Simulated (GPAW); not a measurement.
# Eigenchannels: C₇ chain between two Ti chains

The transmission of a C₇ chain between two Ti chains is taken apart here into eigenchannels, independent ways through the junction (PBE in GPAW, DZP basis). They are numbered by size at each energy, so that one number can stand for different waves at different energies. The atoms stand where they were built, without relaxation. Both spins are treated alike.

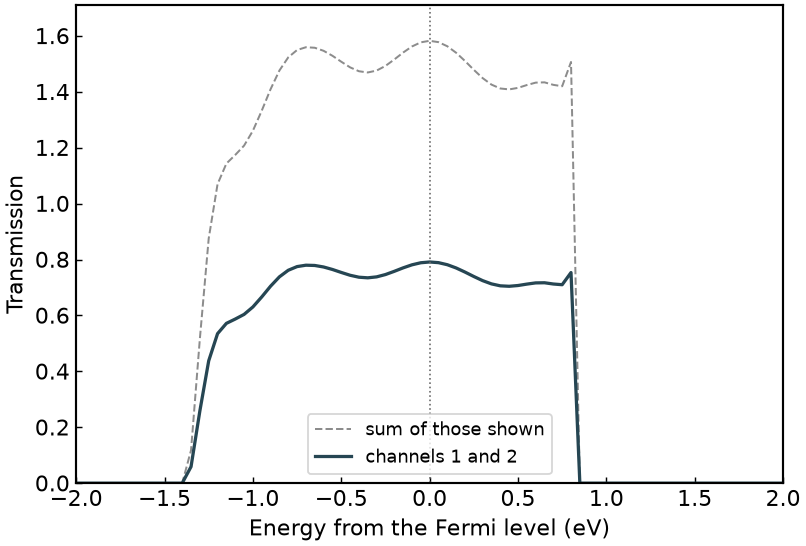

At the Fermi level channel 1, channel 2 and channel 3 pass 0.79, 0.79 and 0.00 of an electron wave for each spin. In this window channel 2 passes more than a tenth only between −1.30 and 0.80 eV. The leads are straight, evenly spaced chains, which a free chain of such atoms needn't be.

Unless a measurement is named, the values are calculated.

Run time: 5.3 min on 1 thread of Arm Neoverse V1, shared host (GPAW, transmission, PBE, LCAO, Ti2C, 21 atoms, k-mesh 1×1×2, basis dzp, transverse mesh 1×1).
